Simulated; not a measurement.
# ThP: one change and its effect

System: ThP (F-43m, 2 atoms in the cell).
Method of run 1: DFT PBE, scalar-relativistic, plane waves, PAW, no spin polarisation.

The structure was built on a prototype by a generator; it need not be a known phase. Text and figures count atoms from 1; the logs count them from 0 in places.

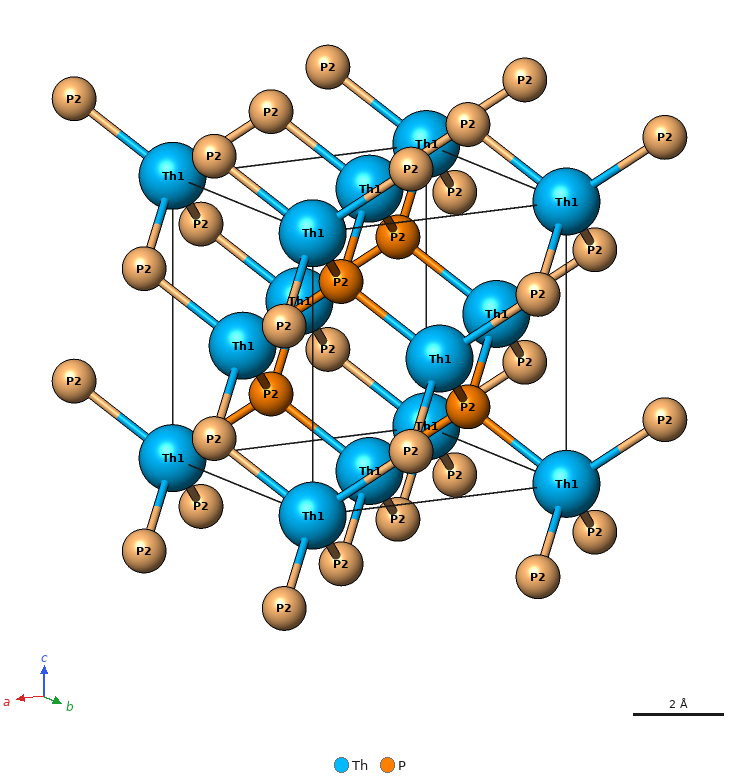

Figure 1. The input geometry (ball-and-stick view of the cell 4 times as large as that of the calculation, set on its symmetry axes, seen at an oblique angle; neighbours outside the cell are drawn fainter; atoms are numbered from 1 in the order of the input).

**The input, run 1**
```yaml
crystal:
  lattice:
    - [0.0, 3.2264643129, 3.2264643129]
    - [3.2264643129, 0.0, 3.2264643129]
    - [3.2264643129, 3.2264643129, 0.0]
  atoms:
    - { symbol: Th, position: [0.0, 0.0, 0.0] }
    - { symbol: P, position: [0.25, 0.25, 0.25] }
basis:
  ecutwfc: 420
  ecutrho_ratio: 4
kpoints:
  mp_grid: { grid: [6, 6, 6] }
hamiltonian:
  xc: pbe
scf:
  occupations: { method: gaussian, width: 0.05 }
output:
  forces: true
  stress: true
  eigenvalues: true
```

Hardware: 4 threads of an x86-64 CPU, shared host.

**Output, shortened to warnings, some set-up lines, iterations and results (run 1)**
```
Basis set: ecut = 420 eV, 1363 PW (Γ), exchange–correlation on 64×64×64 points (8 copies of the dense FFT grid, shifted against one another)
Symmetry: 24 space group operations
k-points: 16 of 216 (time reversal used)
Initial density: superposition of atomic densities (neutral atoms: chi_scale 0, normalization atom), corrected by the library's trained network
[...]
SCF iter   1: F=—  HF=-13990.851144 eV  |F-HF|=—  |Δ(HF+E_count)|=         —  Δρ=3.55e-3  dr2=1.11e-2  ethr=1.77e-3  ⟨swp⟩=5.8  Hψ=1150  notcnv=0
SCF iter   2: F=—  HF=-13990.849566 eV  |F-HF|=—  |Δ(HF+E_count)|=   1.58e-3  Δρ=1.53e-3  dr2=1.83e-3  ethr=6.55e-5  ⟨swp⟩=3.4  Hψ=580  notcnv=0  defer=4
SCF iter   3: F=—  HF=-13990.849754 eV  |F-HF|=—  |Δ(HF+E_count)|=   1.88e-4  Δρ=7.82e-4  dr2=4.17e-4  ethr=1.07e-5  ⟨swp⟩=2.2  Hψ=359  notcnv=0  defer=4
SCF iter   4: F=—  HF=-13990.849950 eV  |F-HF|=—  |Δ(HF+E_count)|=   1.95e-4  Δρ=3.38e-4  dr2=6.69e-5  ethr=2.45e-6  ⟨swp⟩=2.0  Hψ=257  notcnv=0  defer=4
SCF iter   5: F=—  HF=-13990.849995 eV  |F-HF|=—  |Δ(HF+E_count)|=   4.57e-5  Δρ=7.70e-5  dr2=2.54e-6  ethr=3.94e-7  ⟨swp⟩=2.8  Hψ=323  notcnv=0  defer=4
SCF iter   6: F=-13990.849999 eV  HF=-13990.849999 eV  |F-HF|=5.88e-8  |Δ(HF+E_count)|=   3.85e-6  Δρ=9.86e-6  dr2=5.03e-8  ethr=5.88e-10  ⟨swp⟩=7.2  Hψ=1352  notcnv=0
SCF 1 converged in 6 iterations: F = -13990.849999 eV  dr2 = 5.03e-8
SCF converged after 6 iterations
Free energy (F): -13990.849999 eV
Harris-Foulkes:  -13990.849999 eV  (|F-HF|=5.88e-8)
Internal energy: -13990.844815 eV  (E = F + TS)
E sigma→0 (E₀):  -13990.847407 eV
Entropy (-TS):   -0.005184 eV (-2.592 meV/atom)
Fermi energy:    9.162942 eV
--- Per-component energies (eV) ---
  E_band       = -72.411570
  E_kinetic    = 293.341823
  E_local      = -607.560780  (includes V_loc(G=0)·N_el)
  E_nonlocal   = 192.256147
  E_hartree    = 169.911588
  E_xc         = -449.207177
  E_vxc        = -236.615792  (∫ρ·V_xc dr)
  E_paw        = -12617.689964  (= ΣΔE_a)
  E_vpaw       = -53.658069  (= ΣTr[D̂ρ^β])
  E_aug_tail   = 0.000003  (compensation charges beyond the density's cutoff)
  E_ewald      = -971.896453
  E_smearing   = -0.005184  (= −TS)
  E_closure    = 0.000000  (closes the sum)
  Σ components = -13990.849999   (vs F -13990.849999, Δ=0.00e0)
--- Forces (eV/Å), atoms counted from 1 ---
  atom   1  Th     0.00000000     0.00000000    -0.00000000
  atom   2  P     -0.00000000     0.00000000     0.00000000
  max |Σ_I F_I| component: 1.13e-16 eV/Å
--- Stress (GPa, compression-positive) ---
       -0.358847       0.000000      -0.000000
       -0.000000      -0.358847       0.000000
       -0.000000       0.000000      -0.358847
  P = ⅓ Tr σ = -0.3588 GPa (-3.588 kbar)
```

For run 2 the input was changed thus:
```diff
-  xc: pbe
+  xc: hse06
```

Predict how the results change.

The total energies belong to different methods, so their difference says nothing on which is more stable or more accurate. The pressure goes from −0.36 to −0.89 GPa. The functional changes from PBE to HSE06. The SCF takes 19 iterations against 6.

**Output, shortened to warnings, some set-up lines, iterations and results (run 2)**
```
Warning: output.stress: scf.convergence.dr2_threshold = 1e-7 eV (the SCF's general default) is looser than the 2e-10 eV advised for a printed stress (1e-10 eV for each atom of the cell: 2). What an SCF threshold leaves in a stress goes as its square root, and in the free energy as the threshold itself, and one threshold admits the most on a small cell: of the crystals measured, under no hybrid …
Warning: output.stress: scf.exx.energy_threshold = 1e-6 eV is looser than the 2e-8 eV advised for a stress under a hybrid functional (1e-8 eV for each atom of the cell: 2). Every SCF of the exchange loop can meet its threshold on dr2 while the loop round them stops early: no threshold on dr2 bounds what that leaves in the stress. Set scf.exx.energy_threshold to 2e-8 eV or tighter. The threshold …
Basis set: ecut = 420 eV, 1363 PW (Γ), exchange–correlation on 64×64×64 points (8 copies of the dense FFT grid, shifted against one another)
Symmetry: 24 space group operations
k-points: 16 of 216 (time reversal used)
Initial density: superposition of atomic densities (neutral atoms: chi_scale 0, normalization atom), corrected by the library's trained network
[...]
SCF iter   1: F=—  HF=-13990.846521 eV  |F-HF|=—  |Δ(HF+E_count)|=         —  Δρ=3.68e-3  dr2=1.33e-2  ethr=1.77e-3  ⟨swp⟩=6.4  Hψ=1093  notcnv=0
SCF iter   2: F=—  HF=-13990.848349 eV  |F-HF|=—  |Δ(HF+E_count)|=   1.83e-3  Δρ=1.61e-3  dr2=2.14e-3  ethr=7.84e-5  ⟨swp⟩=6.2  Hψ=834  notcnv=0
SCF iter   3: F=—  HF=-13990.848433 eV  |F-HF|=—  |Δ(HF+E_count)|=   8.41e-5  Δρ=8.08e-4  dr2=3.45e-4  ethr=1.26e-5  ⟨swp⟩=4.1  Hψ=613  notcnv=0
SCF iter   4: F=—  HF=-13990.848675 eV  |F-HF|=—  |Δ(HF+E_count)|=   2.42e-4  Δρ=3.61e-4  dr2=7.86e-5  ethr=2.03e-6  ⟨swp⟩=3.2  Hψ=425  notcnv=0
SCF iter   5: F=—  HF=-13990.848731 eV  |F-HF|=—  |Δ(HF+E_count)|=   5.57e-5  Δρ=8.63e-5  dr2=4.49e-6  ethr=2.86e-8  ⟨swp⟩=5.5  Hψ=977  notcnv=0
[... 12 lines ...]
SCF 2 stopped early in 7 iterations: F = -13993.855537 eV  dr2 = 7.70e-7
SCF iter   1: F=—  HF=-13993.855659 eV  |F-HF|=—  |Δ(HF+E_count)|=         —  Δρ=4.09e-5  dr2=1.38e-6  ethr=6.91e-7  ⟨swp⟩=8.8  Hψ=795  notcnv=0
SCF iter   2: F=—  HF=-13993.855659 eV  |F-HF|=—  |Δ(HF+E_count)|=   2.08e-7  Δρ=1.89e-5  dr2=3.36e-7  ethr=5.78e-9  ⟨swp⟩=5.0  Hψ=531  notcnv=0
SCF iter   3: F=-13993.855660 eV  HF=-13993.855660 eV  |F-HF|=3.57e-9  |Δ(HF+E_count)|=   1.09e-6  Δρ=3.86e-6  dr2=1.17e-8  ethr=8.89e-10  ⟨swp⟩=6.8  Hψ=809  notcnv=0  …
SCF 3 converged in 3 iterations: F = -13993.855660 eV  dr2 = 1.17e-8
  Residual-converged pass: ⟨swp⟩=4.1  Hψ=545  notcnv=0  max |occ|·‖R‖ = 2.3e-6 eV (tolerance 2.4e-6 eV)  dr2=1.18e-8  dr2_onsite=1.31e-9  max |Δocc| = 4.3e-11
hybrid outer 2: dexx = +1.481e-6 eV, tail = 3.04e-8 eV, Δε = 2.79e-3 eV (about 1.07e-4 eV left of the loop's levels)
hybrid SCF converged: 2 outer / 10 inner (+9 warm-up), last move |dexx| = 1.48e-6 eV, tail = 3.04e-8 eV
Stability not checked: this state was not tested for a lower state beside it, because the functional holds exact exchange (a hybrid, or Hartree-Fock), whose exchange loop this test does not read (fock_operator; see scf.lower_state_search)
Free energy (F): -13993.855660 eV
Frozen-core exchange: fock
Harris-Foulkes:  -13993.855660 eV  (|F-HF|=3.57e-9)
Internal energy: -13993.854452 eV  (E = F + TS)
E sigma→0 (E₀):  -13993.855056 eV
Entropy (-TS):   -0.001208 eV (-0.604 meV/atom)
Fermi energy:    9.372729 eV
--- Per-component energies (eV) ---
  E_band       = -95.038753
  E_kinetic    = 292.150276
  E_local      = -600.011960  (includes V_loc(G=0)·N_el)
  E_nonlocal   = 187.905903
  E_hartree    = 166.898248
  E_xc         = -357.519690
  E_vxc        = -191.076773  (∫ρ·V_xc dr)
  E_exx        = -30.403572  (= α·E_x^exact, valence–valence)
  E_paw        = -12680.651446  (= ΣΔE_a)
  E_vpaw       = -56.994732  (= ΣTr[D̂ρ^β])
  E_aug_tail   = 0.000003  (compensation charges beyond the density's cutoff)
  E_ewald      = -971.896453
  E_core_change = -0.325764  (= ΣΔE_core)
  E_smearing   = -0.001208  (= −TS)
  E_closure    = 0.000004  (closes the sum)
  Σ components = -13993.855660   (vs F -13993.855660, Δ=-1.82e-12)
--- Forces (eV/Å), atoms counted from 1 ---
  atom   1  Th     0.00000000     0.00000000     0.00000000
  atom   2  P     -0.00000000     0.00000000     0.00000000
  max |Σ_I F_I| component: 1.30e-16 eV/Å
--- Stress (GPa, compression-positive) ---
       -0.894790      -0.000000      -0.000000
       -0.000000      -0.894790       0.000000
       -0.000000       0.000000      -0.894790
  P = ⅓ Tr σ = -0.8948 GPa (-8.948 kbar)
```

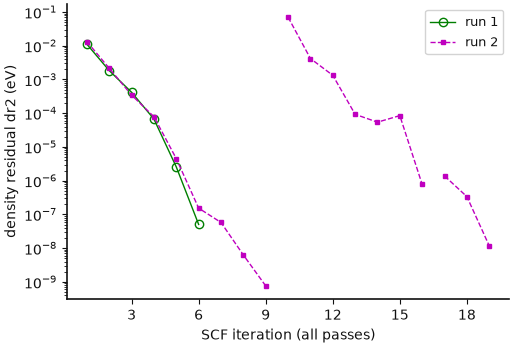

Figure 2. Convergence of the two runs: density residual dr2 against the SCF iteration. A break in a curve parts two SCF passes. Run 1 takes 6 iterations in all, and run 2 takes 19.

**The two runs side by side**

| quantity | run 1 | run 2 |
| --- | --- | --- |
| outcome | converged | converged |
| free energy per atom (eV) | −6995.4250 | −6996.9278 |
| energy per atom, smearing taken to zero (eV) | −6995.4237 | −6996.9275 |
| pressure (GPa) | −0.36 | −0.89 |
| largest force (eV/Å) | 0.000 | 0.000 |
| SCF iterations | 6 | 19 |
| irreducible k-points | 16 | 16 |
| plane waves at Γ | 1363 | 1363 |
| wall time (shared host) | 0.66 s | 23 s |

For both runs: Spin–orbit coupling is left out, which matters for Th. For run 2: Warnings: the exchange loop's threshold is looser than advised for the stress; the SCF threshold is looser than advised for the printed stress.
